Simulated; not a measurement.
Consider TeWSe (2H monolayer (Janus)).

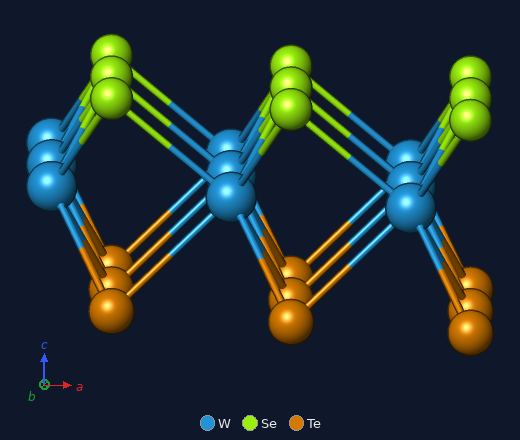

The structure (tungsten blue, selenium green, tellurium orange). 3×3×1 cells are drawn.

The cell holds 3 atoms: 1 W, 1 Se and 1 Te. Its edges and angles: a = 3.381 Å, b = 3.381 Å, c = 30.200 Å, α = 90.0°, β = 90.0°, γ = 120.0°. Vacuum lies along c.

```xyz
3
Lattice="3.3814 0.0000 0.0000 -1.6907 2.9284 0.0000 0.0000 0.0000 30.2000" Properties=species:S:1:pos:R:3
W     0.0000    1.9523   15.2251
Se    1.6907    0.9761   16.8432
Te    1.6907    0.9761   13.3568
```

The structure was relaxed with PBEsol. The runs that relaxed it are not among those shown. Spin-orbit coupling is left out unless a run names it.

Gaps computed with an electronic-structure code without a self-energy: PBEsol 1.50 eV, PBEsol+SOC 1.16 eV and PBE0 2.62 eV.

**Question.** What gap should G0W0 on PBEsol give (6×6×1 mesh, 579 empty bands, screening to 90 eV, PAW set soft_1 files)?

About 2.09 eV: on its mesh the run moves the gap from 1.50 eV by +0.59 eV. A band edge moves to another state on the way. Among the scalar-relativistic levels given, PBE0 is nearest (+0.53 eV). Spin-orbit coupling is not in that value; its −0.33 eV at the PBEsol level would bring it to about 1.75 eV. Bands and cutoff are finite, so the gap is not at the basis limit. The miss can reach some tenths of an eV and take either sign; the mesh is an error of its own. The mesh in the plane is coarse for a sheet; gap and any exciton binding can still move on denser ones. The many-body steps are scalar-relativistic: spin-orbit coupling is not in them.

Measured cost of this study's runs, whether or not they are used above (TeWSe, 3 atoms, cutoff 420 eV), all on 4 threads of Arm Neoverse V1, shared host:

| run | level | k-mesh | empty bands | screening cutoff | frequencies | wall time |
| --- | --- | --- | --- | --- | --- | --- |
| SCF and bands | PBEsol | 6×6×1 | – | – | – | 5.3 s |
| G0W0 | PBEsol | 6×6×1 | 579 | 90 eV | contour deformation | 8.9 min |
| SCF and bands | PBEsol, spin-orbit | 9×9×1 | – | – | – | 43 s |
| SCF and bands | PBE0 | 6×6×1 | – | – | – | 78 s |

[Paths, hosts, dates, memory and timing lines, banners, echoed tables and standing remarks are left out of the program output.]

[Logs are printed without paths, hosts, clocks, repeated set-up lines and the standing remarks that a program may print on its own settings, such as how far it seeks lower states.]

[Runs of the session that timed out or met a known fault of the program may be left out.]

[Cells called generated may have been cut or substituted from an entry of the Crystallography Open Database or the Materials Project.]

[Hosts, paths, dates, database ids (printed as entryN), source tags and the programs' standing remarks are cut or masked in the printed files.]
